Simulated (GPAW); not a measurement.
# Sn chain with a Cu atom on top of one atom: one junction, four ways to compute it

The conductance of a Sn chain with a Cu atom on top of one atom at zero bias, for electrons of each energy, on one geometry (GPAW), by PBE and DZP basis; PBE and SZP basis; PBE and SZ basis; LDA and DZP basis. SZ, SZP and DZP are atomic-orbital bases of growing size. The atoms stand where they were built, without relaxation. Spin–orbit coupling is left out. Both spins are treated alike.

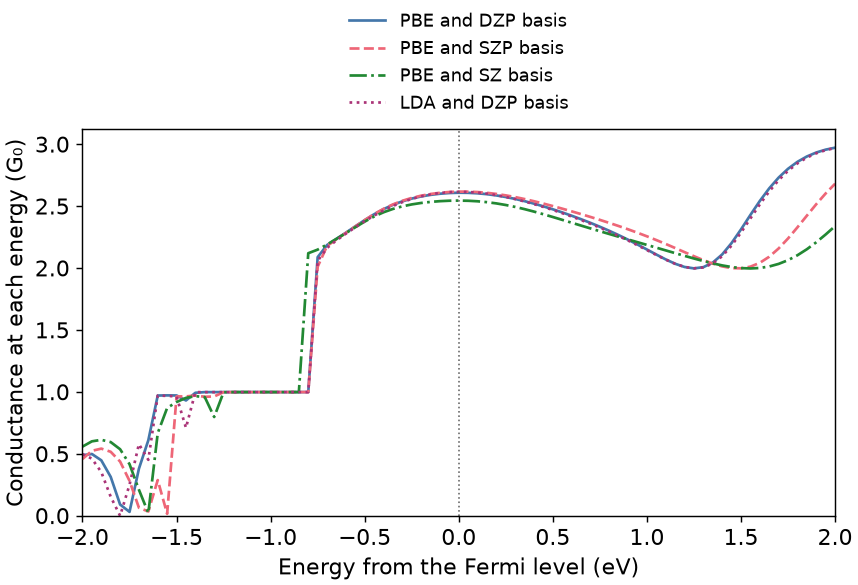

| run | conductance at the Fermi level (G₀ = 2e²/h) |
| --- | --- |
| PBE and DZP basis | 2.61 |
| PBE and SZP basis | 2.62 |
| PBE and SZ basis | 2.55 |
| LDA and DZP basis | 2.62 |

At the Fermi level the conductances lie within 3 % of each other. The largest difference from the first one anywhere in the window is 1.1 G₀. Peaks and dips narrower than the step between energies can be missed or misdrawn.

Measured cost of this study's runs, whether or not they are used above (GPAW, transmission, CuSn11, 12 atoms, k-mesh 1×1×3, transverse mesh 1×1), all on 2 threads of Arm Neoverse V2, shared host:

| level | basis | wall time |
| --- | --- | --- |
| PBE, LCAO | dzp | 37 s |
| PBE, LCAO | szp(dzp) | 31 s |
| PBE, LCAO | sz(dzp) | 21 s |
| LDA, LCAO | dzp | 33 s |
